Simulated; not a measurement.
# alpha-In₂Se₃ ferroelectric layer monolayer: electron bands

Alpha-In₂Se₃ ferroelectric layer monolayer; a = 4.044 Å in the plane. These bands were calculated with the PBE functional (a plane-wave cutoff of 420 eV and 12 × 12 × 1 k-points). Zero is the top of the valence band.

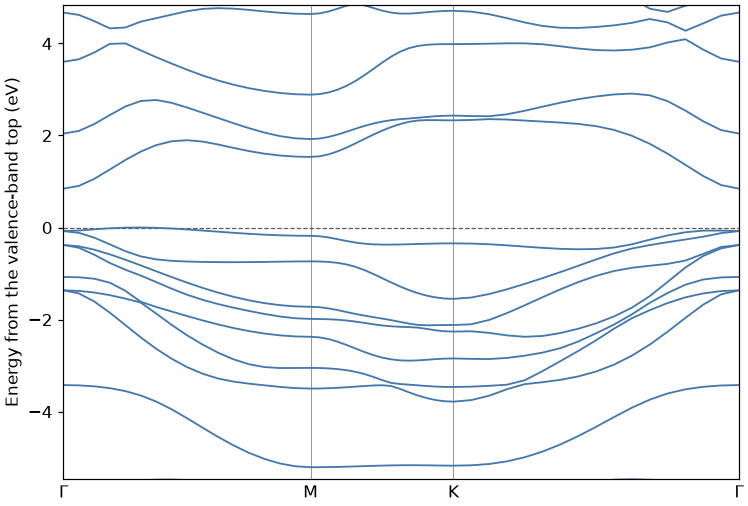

**Where on the path does the valence band peak?** Between Γ and M (about 31 % of the way from Γ).

**Where does the lowest empty state lie?** At Γ.

**Is the gap on this path direct, and how large is it?** Indirect, 0.84 eV; the smallest vertical gap is 0.92 eV.

Spin–orbit coupling is left out.

The run (SCF, bands and DOS, PBE-D3(BJ), In2Se3, 5 atoms, k-mesh 12×12×1, cutoff 420 eV) took 45 s on 4 threads of Intel Xeon Platinum 8259CL at 2.50GHz (Skylake/Cascade Lake), shared host.
